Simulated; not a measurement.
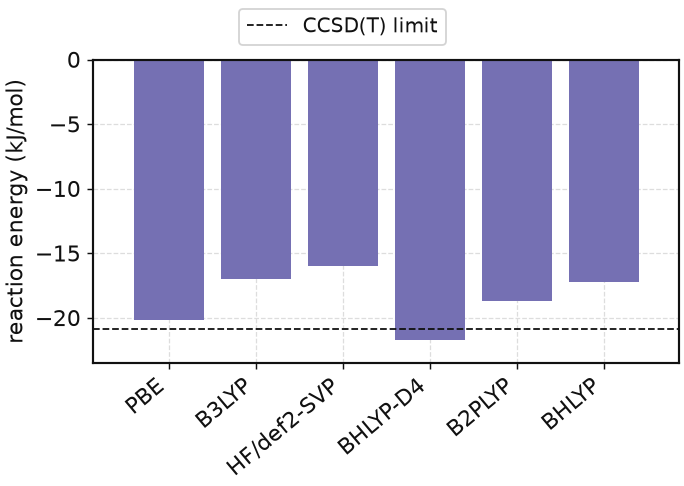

Electronic reaction energy of CH₉BOSi₂ (C[SiH2]OB[SiH3]) + C₂H₉NSi (CC[SiH2]N) → C₂H₁₁NSi₂ (CC[SiH](N)[SiH3]) + CH₇BOSi (BO[SiH2]C) (SMILES in brackets) at several levels (functionals in def2-TZVPP unless a basis is named), isolated molecules at PBE0-D4 triple-zeta geometries, minima by their frequencies, no zero-point or thermal terms. The line is frozen-core CCSD(T) at the basis limit (MP2 extrapolated from triple and quadruple zeta, plus CCSD(T) less MP2 in a smaller set). B2PLYP holds a correlation term that converges slowly with the basis, so part of the distance to the limit is basis error. No dispersion term is added to PBE, B3LYP, B2PLYP and BHLYP. The distance of HF/def2-SVP to the limit includes basis error.

What range do the values span, the line included?

Answer. From −21.7 kJ/mol (BHLYP-D4) to −16.0 kJ/mol (HF/def2-SVP).

Give the values.

Answer.
| level | kJ/mol | less CCSD(T) limit |
| --- | --- | --- |
| PBE | −20.2 | 0.7 |
| B3LYP | −17.0 | 3.9 |
| HF/def2-SVP | −16.0 | 4.9 |
| BHLYP-D4 | −21.7 | −0.9 |
| B2PLYP | −18.7 | 2.1 |
| BHLYP | −17.2 | 3.7 |
| CCSD(T) limit | −20.9 | 0.0 |

Caveats: one conformer of each flexible molecule.
